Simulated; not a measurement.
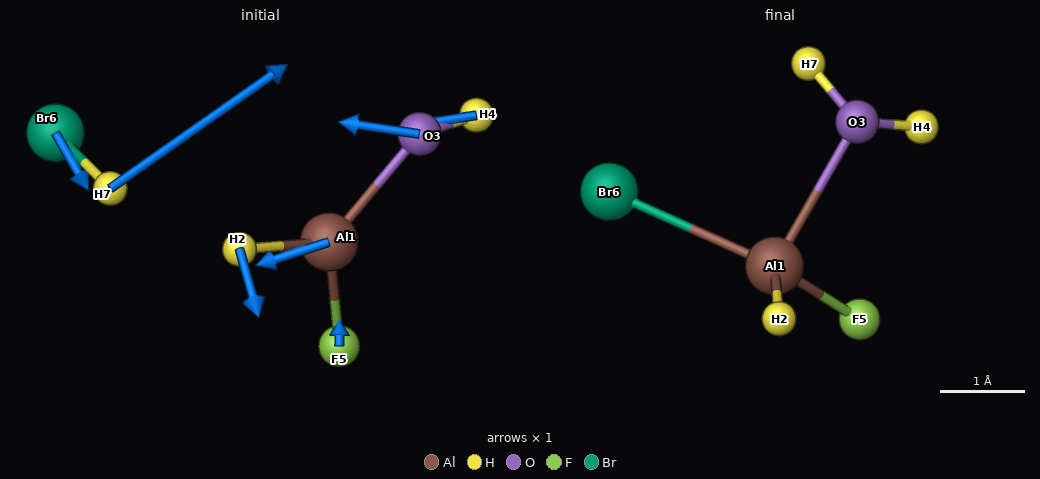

The structure of AlH3OBrF before (left) and after (right) a relaxation, at one scale. The blue arrows give the displacements, at their true length.

A ball-and-stick model, seen face on.

The run was meant to prepare an end point of a later path (reaction) calculation, from a guessed geometry; whether the relaxed structure still is that end point isn't judged here.

Level of theory: RKS PBE0/def2-SVP. Settings: no spin polarisation; force threshold 0.03 eV/Å; at most 50 steps.

Question: Describe what moved and what it gained.

Answer: The relaxation stopped without meeting its thresholds, so the last structure isn't shown to be converged. It used up its limit of 50 steps. H7 moves most after the best rigid fit: 2.68 Å. By element the largest moves are H 2.68 Å, O 1.00 Å, Al 0.94 Å, Br 0.81 Å, F 0.32 Å. Among the contacts that change: O3–H7 3.771 → 0.972 Å, Br6–H7 1.503 → 2.861 Å, Al1–Br6 3.607 → 2.295 Å, Al1–O3 1.682 → 1.985 Å. New bonds form, among them: Al1–Br6 (3.61 → 2.29 Å), O3–H7 (3.77 → 0.97 Å). Bonds break, among them: Br6–H7 (1.50 → 2.86 Å). Among the angles between lasting bonds that change: O3–Al1–F5 122.3° → 92.0°, Al1–O3–H4 129.1° → 109.4°, H2–Al1–O3 118.4° → 108.8°. Over 43 accepted moves (49 points after the start) the energy falls by 152.4 kJ/mol. The largest force component goes from 1.4 to 0.17 eV/Å. The line search rejected the trial steps at points 2, 15, 19, 22, 31, 45 of the run, counted from 0. The forces were under the threshold at step 23 (counted from 0), but the run went on from there. The run took 2.2 min on 2 threads of Arm Neoverse V1, on a shared host, peak memory 0.19 GiB.
